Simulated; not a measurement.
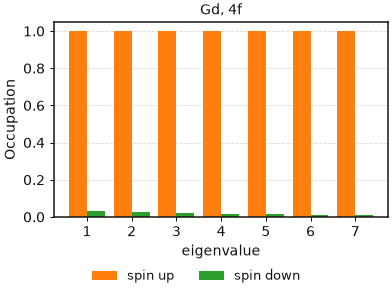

What does the plot show?

Eigenvalues of the local occupation matrix of the f shell (Löwdin-orthogonalised atomic projectors). System: GdNi, space group Cmcm (No. 63), 4 atoms in the cell. Level of theory: DFT PBEsol, scalar-relativistic, plane waves, PAW, spin-polarised, 6×6×4 k mesh, Gaussian smearing of 0.1 eV.

Counting eigenvalues over 0.6 as filled, Gd has 7 filled f states (f⁷), 7 up and 0 down; the eigenvalues sum to 7.1.

The run may have settled in a state above the lowest, so this need not be the ground state. The atoms aren't at rest in this cell (largest force 0.5 eV/Å), so the relaxed material can differ. The k mesh is coarse for this system. Spin-orbit coupling is left out, which matters for Gd. Open shells can settle in several states, and this one need not be the lowest.

Cost: the PBEsol single point behind this (4 atoms in its input) took 6.5 s on 8 threads of Arm Neoverse V1, with a peak memory of 0.69 GiB. The host was shared with other jobs. The program was a development build.
